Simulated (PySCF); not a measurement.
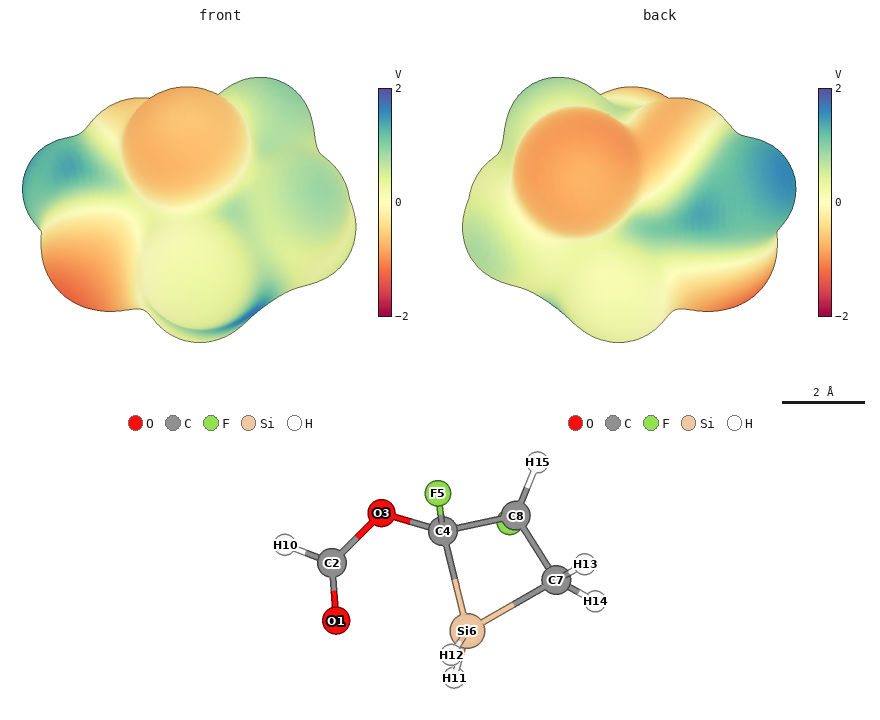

C₄H₆F₂O₂Si. The electrostatic potential painted on the density surface at 0.002 e/bohr³, seen from the front and from behind; red is negative and blue positive. The bare structure is drawn below in the same view.

Geometry: GFN2-xTB.

Computed with PBE0/pcSseg-1, SCF density, gas phase, non-relativistic in PySCF.

```yaml
atoms:
  - { symbol: O, position_ang: [1.8487, -1.4193, -0.9628] }
  - { symbol: C, position_ang: [1.8429, -1.5586, 0.2312] }
  - { symbol: O, position_ang: [1.1858, -0.8186, 1.0935] }
  - { symbol: C, position_ang: [0.4885, 0.2571, 0.5050] }
  - { symbol: F, position_ang: [1.2388, 1.3892, 0.7638] }
  - { symbol: Si, position_ang: [-0.0888, 0.1223, -1.3385] }
  - { symbol: C, position_ang: [-1.5271, 0.9782, -0.3568] }
  - { symbol: C, position_ang: [-0.9492, 0.4955, 0.9817] }
  - { symbol: F, position_ang: [-1.5125, -0.7050, 1.3410] }
  - { symbol: H, position_ang: [2.3967, -2.3514, 0.7534] }
  - { symbol: H, position_ang: [-0.5483, -1.1905, -1.7627] }
  - { symbol: H, position_ang: [0.7342, 0.9319, -2.2156] }
  - { symbol: H, position_ang: [-1.5164, 2.0644, -0.3965] }
  - { symbol: H, position_ang: [-2.5521, 0.6465, -0.4989] }
  - { symbol: H, position_ang: [-1.0457, 1.1663, 1.8404] }
```

Where is the surface potential most negative and most positive?

The most negative region (about −1.2 V) lies over O1, the most positive (about +1.6 V) over Si6 and H10. O1 is a likely acceptor of a hydrogen bond.

What dipole moment does the calculation give?

Its dipole moment is 0.28 D.

The PBE0/pcSseg-1 NMR shielding run behind this (15 atoms in its input) took 71 s (wall time) on one thread of Arm Neoverse N1, with a peak memory of 0.84 GiB. The host was shared with other jobs.
